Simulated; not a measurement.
Run report: CH4F2OSi (charge −1), single-point calculation

CH4F2OSi, charge −1, multiplicity 2, set up with UKS B2PLYP/ANO-RCC-VTZP.

The geometry comes from this level: PBE0-D4/def2-TZVP.

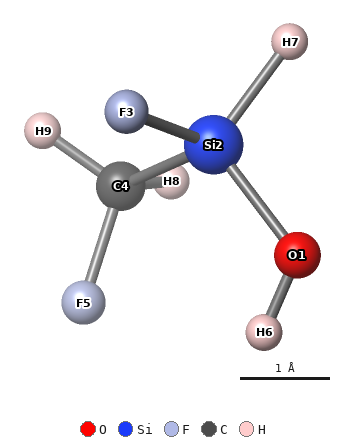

*The structure (ball-and-stick view, seen at a tilt; atoms are numbered from 1 in the order of the input).*

Bond lengths as drawn: C–F 1.40 Å, C–H 1.09 to 1.10 Å, C–Si 1.88 Å, F–Si 1.60 Å, H–O 0.96 Å, H–Si 1.48 Å and O–Si 1.63 Å.

## Input
```yaml
crystal:
  periodic: [false, false, false]
  atoms:
    - {symbol: O, position_ang: [-0.619092, 1.144103, 1.281076]}
    - {symbol: Si, position_ang: [0.573375, 0.323362, 0.539980]}
    - {symbol: F, position_ang: [1.564966, 1.315812, -0.219927]}
    - {symbol: C, position_ang: [-0.172550, -0.833004, -0.747933]}
    - {symbol: F, position_ang: [-1.218284, -0.160806, -1.388337]}
    - {symbol: H, position_ang: [-1.358133, 1.427341, 0.737932]}
    - {symbol: H, position_ang: [1.354973, -0.383739, 1.572979]}
    - {symbol: H, position_ang: [-0.586088, -1.734937, -0.283868]}
    - {symbol: H, position_ang: [0.549434, -1.144432, -1.509003]}
basis:
  gaussian: {orbitals: ANO-RCC-VTZP}
total_charge: -1
magnetization: {spin_polarized: true, initial_magnetization: 1}
hamiltonian: {xc: {name: B2PLYP}, dispersion: d4}
output: {forces: true}
```

Hardware: 4 threads of Intel Xeon @ 2.80GHz, 23 GiB of memory available, shared host.

Command:
```bash
dft run in.yaml --threads 4 --pin off --events-out ev --progress --plain --max-ram 10444MiB
```

## The program's output
```
Error: invalid value for `hamiltonian.dispersion`: no damping is tabulated for this functional; type it, or the functional that lends it
```

## What the run reported

| quantity | value |
| --- | --- |
| outcome | refused by the program |

A setting was made wrong on purpose: damping. The program refused the input: “invalid value for `hamiltonian.dispersion`: no damping is tabulated for this functional; type it, or the functional that lends it”

Run time: the run behind this (9 atoms in its input) lasted 0.05 s of wall time on 4 threads of Intel Xeon at 2.8 GHz. The machine was shared with other jobs. The program was a development build.
